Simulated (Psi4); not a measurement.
## Run report: BSiH$_{2}$Cl, single-point calculation (part 2 of 2)

BSiH$_{2}$Cl, multiplicity 3; MP2.5/2ZaPa-NR, UHF (Psi4 1.11). The geometry comes from this level: GFN2-xTB.

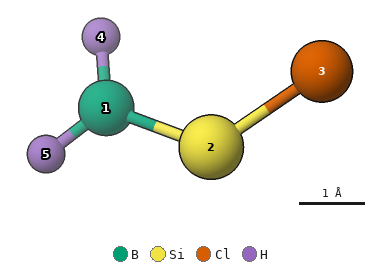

*The input geometry (ball-and-stick view, seen at a tilt; atoms are numbered from 1 in the order of the input).*

**Output, continued**
```
  Module OCC Options:
  ----------------------------------------------------------------------------
  ACTIVE                        => (empty)
  BASIS_RELATIVISTIC            => (empty)
  BENCH                         => (empty)
  CACHELEVEL                    => (empty)
  CCL_ENERGY                    => (empty)
  CC_MAXITER                    => (empty)
  CC_TYPE                       => (empty)
  CEPA_OS_SCALE                 => (empty)
  CEPA_SOS_SCALE                => (empty)
  CEPA_SS_SCALE                 => (empty)
  CEPA_TYPE                     => (empty)
  CI_TYPE                       => (empty)
  CUBEPROP_BASIS_FUNCTIONS      => (empty)
  CUBEPROP_FILEPATH             => (empty)
  CUBEPROP_ISOCONTOUR_THRESHOLD => (empty)
  CUBEPROP_ORBITALS             => (empty)
  CUBEPROP_TASKS                => (empty)
  CUBIC_BASIS_TOLERANCE         => (empty)
  CUBIC_BLOCK_MAX_POINTS        => (empty)
  CUBIC_GRID_OVERAGE            => (empty)
  CUBIC_GRID_SPACING            => (empty)
  CUTOFF                        => (empty)
  DDX                           => (empty)
  DEBUG                         => (empty)
  DERTYPE                       => (empty)
  DF_BASIS_CC                   => (empty)
  DIE_IF_NOT_CONVERGED          => (empty)
  DIIS_MAX_VECS                 => (empty)
  DIIS_MIN_VECS                 => (empty)
  DKH_ORDER                     => (empty)
  DOCC                          => (empty)
  DO_DIIS                       => (empty)
  DO_LEVEL_SHIFT                => (empty)
  DO_SCS                        => (empty)
  DO_SOS                        => (empty)
  E3_SCALE                      => (empty)
  EA_POLES                      => (empty)
  EKT_EA                        => (empty)
  EKT_IP                        => (empty)
  EP_EA_POLES                   => (empty)
  EP_IP_POLES                   => (empty)
  EP_MAXITER                    => (empty)
  EXTERNAL_POTENTIAL_SYMMETRY   => (empty)
  E_CONVERGENCE                 => 1e-06           !
  FREEZE_CORE                   => (empty)
  FREEZE_CORE_POLICY            => (empty)
  FROZEN_DOCC                   => (empty)
  FROZEN_UOCC                   => (empty)
  INTEGRAL_PACKAGE              => (empty)
  IP_POLES                      => (empty)
  LEVEL_SHIFT                   => (empty)
  LITERAL_CFOUR                 => (empty)
  LS_THC_BASIS_TOLERANCE        => (empty)
  LS_THC_DF                     => (empty)
  LS_THC_PRUNING_SCHEME         => (empty)
  LS_THC_RADIAL_POINTS          => (empty)
  LS_THC_SPHERICAL_POINTS       => (empty)
  LS_THC_S_EPSILON              => (empty)
  LS_THC_WEIGHTS_TOLERANCE      => (empty)
  MAT_NUM_COLUMN_PRINT          => (empty)
  MAX_MOGRAD_CONVERGENCE        => (empty)
  MAX_RADIAL_MOMENT             => (empty)
  MBIS_D_CONVERGENCE            => (empty)
  MBIS_MAXITER                  => (empty)
  MBIS_PRUNING_SCHEME           => (empty)
  MBIS_RADIAL_POINTS            => (empty)
  MBIS_SPHERICAL_POINTS         => (empty)
  MOGRAD_DAMPING                => (empty)
  MOLDEN_WITH_VIRTUAL           => (empty)
  MO_MAXITER                    => (empty)
  MO_READ                       => (empty)
  MO_STEP_MAX                   => (empty)
  MO_WRITE                      => (empty)
  MP2_OS_SCALE                  => (empty)
  MP2_SOS_SCALE                 => (empty)
  MP2_SOS_SCALE2                => (empty)
  MP2_SS_SCALE                  => (empty)
  MP2_TYPE                      => (empty)
  MP_TYPE                       => CONV            !
  NAT_ORBS                      => (empty)
  NUM_FROZEN_DOCC               => (empty)
  NUM_FROZEN_UOCC               => (empty)
  NUM_GPUS                      => (empty)
  OCC_ORBS_PRINT                => (empty)
  OEPROP                        => (empty)
  OPT_METHOD                    => (empty)
  ORBITAL_OPTIMIZER_PACKAGE     => (empty)
  ORB_OPT                       => FALSE           !
  ORB_RESP_SOLVER               => (empty)
  ORTH_TYPE                     => (empty)
  OS_SCALE                      => (empty)
  PARENT_SYMMETRY               => (empty)
  PCG_BETA_TYPE                 => (empty)
  PCG_CONVERGENCE               => (empty)
  PCG_MAXITER                   => (empty)
  PCM                           => (empty)
  PE                            => (empty)
  PRINT                         => (empty)
  PRINT_NOONS                   => (empty)
  PROPERTIES                    => (empty)
  PROPERTIES_ORIGIN             => (empty)
  PUREAM                        => (empty)
  QC_MODULE                     => (empty)
  RAS1                          => (empty)
  RAS2                          => (empty)
  RAS3                          => (empty)
  RAS4                          => (empty)
  RELATIVISTIC                  => (empty)
  RELAXED                       => (empty)
  REMP_A                        => (empty)
  RESTRICTED_DOCC               => (empty)
  RESTRICTED_UOCC               => (empty)
  RMS_MOGRAD_CONVERGENCE        => (empty)
  R_CONVERGENCE                 => (empty)
  SCF_TYPE                      => PK              !
  SCREENING                     => SCHWARZ         !
  SCS_TYPE                      => (empty)
  SOCC                          => (empty)
  SOS_TYPE                      => (empty)
  SPIN_SCALE_TYPE               => NONE            !
  SS_SCALE                      => (empty)
  SYMMETRIZE                    => (empty)
  TPDM_ABCD_TYPE                => (empty)
  WFN                           => (empty)
  WFN_TYPE                      => OMP2.5          !
  WRITER_FILE_LABEL             => (empty)
  ZORA_BASIS_TOLERANCE          => (empty)
  ZORA_NR_DEBUG                 => (empty)
  ZORA_PRUNING_SCHEME           => (empty)
  ZORA_RADIAL_POINTS            => (empty)
  ZORA_SPHERICAL_POINTS         => (empty)

 ==============================================================================
 ==============================================================================
 ==============================================================================

                             MP2.5

 ==============================================================================
 ==============================================================================
 ==============================================================================

	MO spaces per irreps...

	IRREP   FC   AOCC  BOCC  AVIR    BVIR  FV
	==========================================
	   A     0    20    18    64     66     0
	==========================================

	Computing MP2 energy using SCF MOs (Canonical MP2)...
	==============================================================================
	Nuclear Repulsion Energy (a.u.)    :   108.02832731970679
	SCF Energy (a.u.)                  :  -774.24476241099421
	REF Energy (a.u.)                  :  -774.24476241099421
	Alpha-Alpha Contribution (a.u.)    :    -0.05650431278117
	Alpha-Beta Contribution (a.u.)     :    -0.26991732975244
	Beta-Beta Contribution (a.u.)      :    -0.04112586537462
	Scaled_SS Correlation Energy (a.u.):    -0.03254339271860
	Scaled_OS Correlation Energy (a.u.):    -0.32390079570292
	SCS-MP2 Total Energy (a.u.)        :  -774.60120659941572
	SOS-MP2 Total Energy (a.u.)        :  -774.59565493967239
	SCSN-MP2 Total Energy (a.u.)       :  -774.41659152454838
	SCS-MP2-VDW Total Energy (a.u.)    :  -774.63907168215530
	SOS-PI-MP2 Total Energy (a.u.)     :  -774.62264667264765
	MP2 Correlation Energy (a.u.)      :    -0.36754750790823
	MP2 Total Energy (a.u.)            :  -774.61230991890250
	==============================================================================

	Computing MP2.5 energy using SCF MOs (Canonical MP2.5)...
	==============================================================================
	Nuclear Repulsion Energy (a.u.)    :   108.02832731970679
	SCF Energy (a.u.)                  :  -774.24476241099421
	REF Energy (a.u.)                  :  -774.24476241099421
	Alpha-Alpha Contribution (a.u.)    :    -0.05712690519115
	Alpha-Beta Contribution (a.u.)     :    -0.28577560610129
	Beta-Beta Contribution (a.u.)      :    -0.04092536168734
	0.5 Energy Correction (a.u.)       :    -0.01628036507145
	MP2.5 Correlation Energy (a.u.)    :    -0.38382787297978
	MP2.5 Total Energy (a.u.)          :  -774.62859028397395
	==============================================================================

	total time  =         15 seconds =       0.25 minutes

  Variable Map:
  ----------------------------------------------------------------------------
  "CURRENT CORRELATION ENERGY"             =>      -0.383827872980
  "CURRENT ENERGY"                         =>    -774.628590283974
  "CURRENT REFERENCE ENERGY"               =>    -774.244762410994
  "DD SOLVATION ENERGY"                    =>       0.000000000000
  "HF KINETIC ENERGY"                      =>     774.607248585239
  "HF POTENTIAL ENERGY"                    =>   -1548.852010996233
  "HF TOTAL ENERGY"                        =>    -774.244762410994
  "HF VIRIAL RATIO"                        =>       1.999532038753
  "MP2 CORRELATION ENERGY"                 =>      -0.367547507908
  "MP2 DOUBLES ENERGY"                     =>      -0.367547507908
  "MP2 OPPOSITE-SPIN CORRELATION ENERGY"   =>      -0.269917329752
  "MP2 SAME-SPIN CORRELATION ENERGY"       =>      -0.097630178156
  "MP2 SINGLES ENERGY"                     =>       0.000000000000
  "MP2 TOTAL ENERGY"                       =>    -774.612309918902
  "MP2.5 CORRELATION ENERGY"               =>      -0.383827872980
  "MP2.5 DOUBLES ENERGY"                   =>      -0.383827872980
  "MP2.5 OPPOSITE-SPIN CORRELATION ENERGY" =>      -0.285775606101
  "MP2.5 SAME-SPIN CORRELATION ENERGY"     =>      -0.098052266878
  "MP2.5 SINGLES ENERGY"                   =>       0.000000000000
  "MP2.5 TOTAL ENERGY"                     =>    -774.628590283974
  "MP3 CORRELATION ENERGY"                 =>      -0.400108238051
  "MP3 DOUBLES ENERGY"                     =>      -0.400108238051
  "MP3 OPPOSITE-SPIN CORRELATION ENERGY"   =>      -0.301633882450
  "MP3 SAME-SPIN CORRELATION ENERGY"       =>      -0.098474355601
  "MP3 SINGLES ENERGY"                     =>       0.000000000000
  "MP3 TOTAL ENERGY"                       =>    -774.644870649045
  "NUCLEAR REPULSION ENERGY"               =>     108.028327319707
  "ONE-ELECTRON ENERGY"                    =>   -1285.045415886043
  "PCM POLARIZATION ENERGY"                =>       0.000000000000
  "PE ENERGY"                              =>       0.000000000000
  "SCF ITERATION ENERGY"                   =>    -774.244762410994
  "SCF ITERATIONS"                         =>      15.000000000000
  "SCF TOTAL ENERGY"                       =>    -774.244762410994
  "SCS(N)-MP2 CORRELATION ENERGY"          =>      -0.171829113554
  "SCS(N)-MP2 TOTAL ENERGY"                =>    -774.416591524548
  "SCS-MP2 CORRELATION ENERGY"             =>      -0.356444188422
  "SCS-MP2 TOTAL ENERGY"                   =>    -774.601206599416
  "SCS-MP2-VDW CORRELATION ENERGY"         =>      -0.394309271161
  "SCS-MP2-VDW TOTAL ENERGY"               =>    -774.639071682155
  "SOS-MP2 CORRELATION ENERGY"             =>      -0.350892528678
  "SOS-MP2 TOTAL ENERGY"                   =>    -774.595654939672
  "SOS-PI-MP2 CORRELATION ENERGY"          =>      -0.377884261653
  "SOS-PI-MP2 TOTAL ENERGY"                =>    -774.622646672648
  "TWO-ELECTRON ENERGY"                    =>     402.772326155342

  Array Variable Map:
  ----------------------------------------------------------------------------
  "CURRENT DIPOLE"                         =>      -0.462699513898 ... -0.109005455913 1 by 3
  "SCF DIPOLE"                             =>      -0.462699513898 ... -0.109005455913 1 by 3
  "SCF TOTAL ENERGIES"                     =>    -773.485370592438 ... -774.244762410994 1 by 16

    Psi4 run time: 0:00:21.77
```

The run was set up as follows.

**The input (calc.dat)**
```
memory 1600 MB

molecule system {
  0 3
  B     -0.674100     0.367960    -0.302510
  Si     0.334580    -1.081930     0.357550
  Cl     2.311390    -0.930270     0.961480
  H     -0.184480     1.431210    -0.387430
  H     -1.787390     0.213030    -0.629090
}

set reference uhf
set scf_type pk
set mp_type conv
set screening schwarz

e_tot, wfn = energy("mp2.5/2ZaPa-NR", return_wfn=True)
print_variables()
```

Run as:
```bash
psi4 -i calc.dat -o calc.out -n 1
```

**Key numbers**

```csv
quantity,value
outcome,converged
total energy,−774.628590 hartree
SCF energy,−774.244762 hartree
MP2 energy,−774.612310 hartree
correlation energy,−0.383828 hartree
basis functions,84
⟨S²⟩,2.008
hardware,"1 thread of Intel Xeon (Sapphire Rapids), 176 GiB of memory available, shared host"
wall time,24 s
peak memory,0.5 GiB
```

Settings noted for this run: screening set to schwarz.
